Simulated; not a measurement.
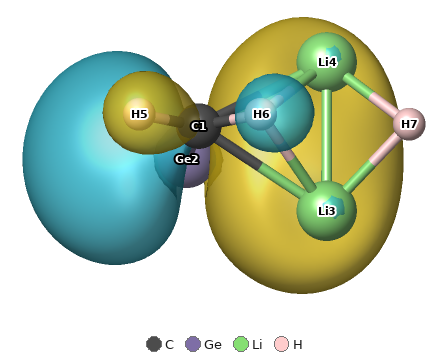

Figure 1: CH$_{3}$GeLi$_{2}$ (charge −1). The HOMO at ±0.08 Å⁻³ᐟ² (yellow and cyan are the two phases), seen from one side.

Geometry: r2SCAN-D4/def2-SVPD; the highest occupied orbital lies above zero, a sign that basis and functional describe the outermost electron poorly.

All numbers below come from isolated molecule in a Gaussian basis; Kohn-Sham density functional theory, functional PBE0.

The calculation's input:

```
crystal:
  periodic: [false, false, false]
  atoms:
    - {symbol: C, position_ang: [-1.961414, -0.648175, -2.061244]}
    - {symbol: Ge, position_ang: [-0.737008, -2.048931, -2.413349]}
    - {symbol: Li, position_ang: [-0.486247, -0.353889, -0.361934]}
    - {symbol: Li, position_ang: [-0.051256, 0.534205, -2.386199]}
    - {symbol: H, position_ang: [-3.031253, -0.720064, -2.322622]}
    - {symbol: H, position_ang: [-1.832735, 0.372137, -1.585670]}
    - {symbol: H, position_ang: [0.040028, 1.317669, -0.769229]}
basis:
  gaussian:
    orbitals: def2-TZVPD
total_charge: -1
hamiltonian:
  xc: pbe0
output:
  forces: true
  orbitals: {seedname: orbitals}
```

Launched as:

```sh
dft run input.yaml --threads 2 --pin off --max-ram 4350MiB --events-out events.jsonl --progress --plain --runs-dir runs
```

Describe this orbital and give its energy.

Answer. It lies mainly on Ge2 (about 60 %), Li3 (about 15 %) and Li4 (about 15 %). Its energy is 0.72 eV.

Run time: the run behind this (7 atoms in its input) took 1.8 s of wall time on 2 threads of Intel Xeon 6975P-C (Granite Rapids). The host was shared, and the program was a development build.
